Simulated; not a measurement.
**Sr3Cl2: single-point calculation**

The run: single-point calculation of Sr3Cl2 (10 atoms in the cell). Method and program: DFT, PBE, plane waves, PAW.

The structure was made by swapping elements on the sites of another compound; it need not be a known phase.

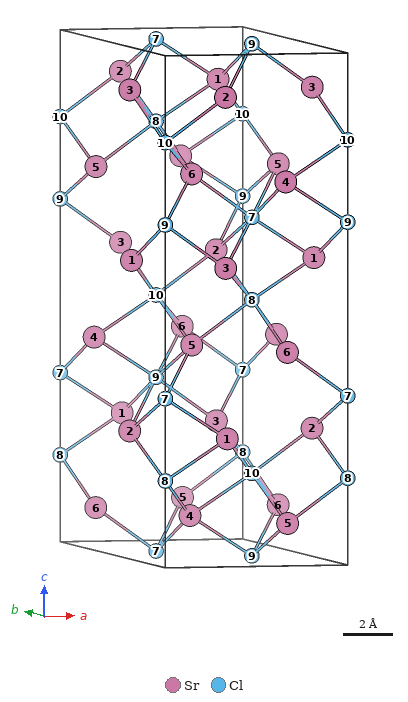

The structure as given in the input (ball-and-stick view of the cell 3 times as large as that of the calculation, set on its symmetry axes, seen at an oblique angle; atoms are numbered from 1 in the order of the input). Near neighbours in the crystal (not all of them lie inside the picture): Sr has 4 Cl at 3.10 to 3.11 Å; Cl has 6 Sr at 3.10 to 3.11 Å.

**The input**
```yaml
crystal:
  lattice:
    - [3.7833242043, 2.1843032478, 7.1636043694]
    - [-3.7833242043, 2.1843032478, 7.1636043694]
    - [0.0, -4.3686064956, 7.1636043694]
  atoms:
    - { symbol: Sr, position: [0.5897159612, 0.9102840388, 0.25] }
    - { symbol: Sr, position: [0.25, 0.5897159612, 0.9102840388] }
    - { symbol: Sr, position: [0.9102840388, 0.25, 0.5897159612] }
    - { symbol: Sr, position: [0.4102840388, 0.0897159612, 0.75] }
    - { symbol: Sr, position: [0.75, 0.4102840388, 0.0897159612] }
    - { symbol: Sr, position: [0.0897159612, 0.75, 0.4102840388] }
    - { symbol: Cl, position: [0.3304060031, 0.3304060031, 0.3304060031] }
    - { symbol: Cl, position: [0.1695939969, 0.1695939969, 0.1695939969] }
    - { symbol: Cl, position: [0.6695939969, 0.6695939969, 0.6695939969] }
    - { symbol: Cl, position: [0.8304060031, 0.8304060031, 0.8304060031] }
basis:
  ecutwfc: 420
kpoints:
  mp_grid: { grid: [6, 6, 6] }
hamiltonian:
  xc: pbe
scf:
  occupations: { method: gaussian, width: 0.1 }
  convergence: { dr2_threshold: 0.0 }
  max_iter: 80
output:
  forces: true
  eigenvalues: true
  stress: true
```

Hardware: 1 thread of Intel Xeon (Granite Rapids), 192 GiB of memory available, shared host.

Run as:
```bash
dft run input.yaml --threads 1 --pin off --max-ram 2560MiB --backend cpu --events-out ev --progress --plain --runs-dir out
```

**The program's output**
```
Error: invalid value for `scf.convergence.dr2_threshold`: must be finite and > 0; got 0 eV
```

**Outcome**

| quantity | value |
| --- | --- |
| outcome | refused by the program |
| space group (tolerance 0.01 Å) | R-3c (167) |

**What went wrong**

A setting was made wrong on purpose: a threshold that can't be met (`scf.convergence.dr2_threshold`). The program refused the input: “invalid value for `scf.convergence.dr2_threshold`: must be finite and > 0; got 0 eV”

The run behind this (10 atoms in its input) lasted 0.02 s of wall time on one thread of Intel Xeon 6975P-C (Granite Rapids). The machine was shared, so the time is rough. The program was a development build.
